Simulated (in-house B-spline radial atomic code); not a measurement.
**Ag⁴²⁺: binding energies from hole states**

How tightly is each shell of Ag⁴²⁺ bound, and how much do the other electrons relax when one leaves?

Method: Dirac-Hartree-Fock, average of configuration, Fermi nucleus, basis-set limit. Code: in-house B-spline radial atomic code version 1.

## Step 1: Starting point

```
element       : silver (Z = 47)
charge        : +42
electrons     : 5
configuration : [He] 2s2 2p1
Hamiltonian   : Dirac-Coulomb
nucleus       : Fermi, rms radius 4.545 fm
```

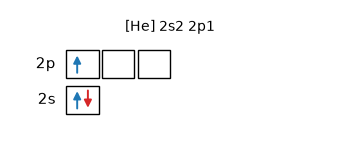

The shells outside the core, filled by Hund's rule for the drawing.

The boxes draw the filling by Hund's rule, which heavy ions in jj coupling don't follow; these runs average over all states of the configuration.

Settings, as recorded:

```ini
Z = 47
electrons = 5.0
configuration = [He] 2s2 2p1
hamiltonian = dirac
method = hf
spin_polarised = False
nucleus = fermi
rms_radius = 4.5454
mass_number = 107
atomic_mass = 106.905091509
speed_of_light = 137.035999084
```

The reference is known from an earlier run: -3020.059486 hartree in all. Up to eight levels, counted from the top:

```csv
orbital,occupation,energy (eV),<r> (bohr)
1s1/2,2,-29349.9,0.03094
2s1/2,2,-6897.12,0.1272
2p1/2,0.333333,-6798.79,0.1065
2p3/2,0.666667,-6597.88,0.1108
```

## Step 2: The 1s hole

Changes to the settings of step 1:

```diff
@@ -1,4 +1,4 @@
 Z = 47
-electrons = 5.0
-configuration = [He] 2s2 2p1
+electrons = 4.0
+configuration = 1s1 2s2 2p1
 hamiltonian = dirac
```

Main fields of the result record, rounded:

```text
{
  "status": "converged",
  "scf [iteration, energy, orbital gradient]": [
    [1, -1938.61638308, 4.57],
    [2, -1941.74840634, 0.129],
    [3, -1941.74846708, 0.065],
    [4, -1941.74848315, 0.0327],
    [5, -1941.74848893, 0.000259],
    [6, -1941.74848893, 2.63e-06],
    [7, -1941.74848893, 6.01e-08]
  ],
  "energy [hartree]": {"total": -1941.74848893, "kinetic": 2067.02129522, "nuclear": -4060.31775426, "coulomb": 61.6641537128, "exact_exchange": -10.1161836036},
  "breit [hartree]": {"gaunt": 0.3192689, "retardation": -0.04228901, "frequency_dependence": -0.001893177},
  "qed [hartree]": {"self_energy": 1.496574, "uehling": -0.1872795, "wichmann_kroll": 0.003457115},
  "recoil [hartree]": 0.009518771,
  "total_with_corrections [hartree]": -1940.15113138,
  "orbitals [hartree, bohr; first row names the columns]": [
    ["name", "occ", "eps", "<r>"],
    ["1s1/2", 1.0, -1108.6066, 0.030804],
    ["2s1/2", 2.0, -262.90699, 0.12532],
    ["2p1/2", 0.33333, -261.05978, 0.10429],
    ["2p3/2", 0.66667, -253.13994, 0.10867]
  ],
  "sum_r [bohr^k]": {"-1": 86.39099, "1": 0.3886509, "2": 0.05211003},
  "energy_minus_base [hartree]": 1078.311,
  "energy_minus_base_with_corrections [hartree]": 1075.73312
}
```

It took 0.2 s on 1 thread, shared host.

energy_minus_base is the energy less that of the reference run.

## Step 3: The 2s hole

Changes to the settings of step 2:

```diff
@@ -2,3 +2,3 @@
 electrons = 4.0
-configuration = 1s1 2s2 2p1
+configuration = 1s2 2s1 2p1
 hamiltonian = dirac
```

From the record:

```text
{
  "status": "converged",
  "scf [iteration, energy, orbital gradient]": [
    [1, -2762.98337165, 5.88],
    [2, -2766.61754311, 0.0377],
    [3, -2766.61777322, 0.0186],
    [4, -2766.6178295, 0.00917],
    [5, -2766.61784773, 0.000133],
    [6, -2766.61784773, 4.98e-07],
    [7, -2766.61784773, 8.22e-09]
  ],
  "energy [hartree]": {"total": -2766.61784773, "kinetic": 2939.75440143, "nuclear": -5784.73701017, "coulomb": 111.341356402, "exact_exchange": -32.9765953936},
  "breit [hartree]": {"gaunt": 1.776109, "retardation": -0.06470143, "frequency_dependence": -0.004481263},
  "qed [hartree]": {"self_energy": 2.462646, "uehling": -0.3124409, "wichmann_kroll": 0.005774467},
  "recoil [hartree]": 0.01333151,
  "total_with_corrections [hartree]": -2762.74161004,
  "orbitals [hartree, bohr; first row names the columns]": [
    ["name", "occ", "eps", "<r>"],
    ["1s1/2", 2.0, -1087.9569, 0.030933],
    ["2s1/2", 1.0, -260.55365, 0.12641],
    ["2p1/2", 0.33333, -256.79499, 0.10567],
    ["2p3/2", 0.66667, -249.28098, 0.10999]
  ],
  "sum_r [bohr^k]": {"-1": 123.0816, "1": 0.2968272, "2": 0.03558367},
  "energy_minus_base [hartree]": 253.441638,
  "energy_minus_base_with_corrections [hartree]": 253.142639
}
```

Run time: 0.2 s. Hardware: 1 thread, shared host.

## Step 4: The 2p hole

Changes to the settings of step 3:

```diff
@@ -2,3 +2,3 @@
 electrons = 4.0
-configuration = 1s2 2s1 2p1
+configuration = 1s2 2s2
 hamiltonian = dirac
```

From the record:

```text
{
  "status": "converged",
  "scf [iteration, energy, orbital gradient]": [
    [1, -2771.59525856, 4.98],
    [2, -2775.15733185, 0.024],
    [3, -2775.15741276, 0.0122],
    [4, -2775.15743353, 0.00622],
    [5, -2775.15744071, 0.000111],
    [6, -2775.15744071, 1.1e-06],
    [7, -2775.15744071, 1.62e-08]
  ],
  "energy [hartree]": {"total": -2775.15744071, "kinetic": 2960.15590148, "nuclear": -5811.13389218, "coulomb": 115.62996853, "exact_exchange": -39.8094185456},
  "breit [hartree]": {"gaunt": 1.727892, "retardation": -0.0346292, "frequency_dependence": 0.001732742},
  "qed [hartree]": {"self_energy": 2.612835, "uehling": -0.3309433, "wichmann_kroll": 0.006112461},
  "recoil [hartree]": 0.01424063,
  "total_with_corrections [hartree]": -2771.16020004,
  "orbitals [hartree, bohr; first row names the columns]": [
    ["name", "occ", "eps", "<r>"],
    ["1s1/2", 2.0, -1089.346, 0.030906],
    ["2s1/2", 2.0, -260.32243, 0.12637]
  ],
  "sum_r [bohr^k]": {"-1": 123.6433, "1": 0.3145551, "2": 0.04009277},
  "energy_minus_base [hartree]": 244.902045,
  "energy_minus_base_with_corrections [hartree]": 244.724049
}
```

Wall time 0.08 s (1 thread, shared host).

## Step 5: Results

| hole | ΔSCF (eV) | with Breit, QED, recoil (eV) | −ε of the parent (eV) | −ε less ΔSCF (eV) |
| --- | --- | --- | --- | --- |
| 1s | 29342.3 | 29272.2 | 29349.9 | 7.53 |
| 2s | 6896.50 | 6888.36 | 6897.12 | 0.62 |
| 2p | 6664.12 | 6659.28 | - | - |

Relaxation of the remaining electrons brings each binding energy under −ε, by 7.5 eV for 1s and 0.62 eV for 2s. A dash stands where an open shell is averaged over j, so that no single parent level belongs to the hole. Values are for the free ion, measured from the vacuum level.
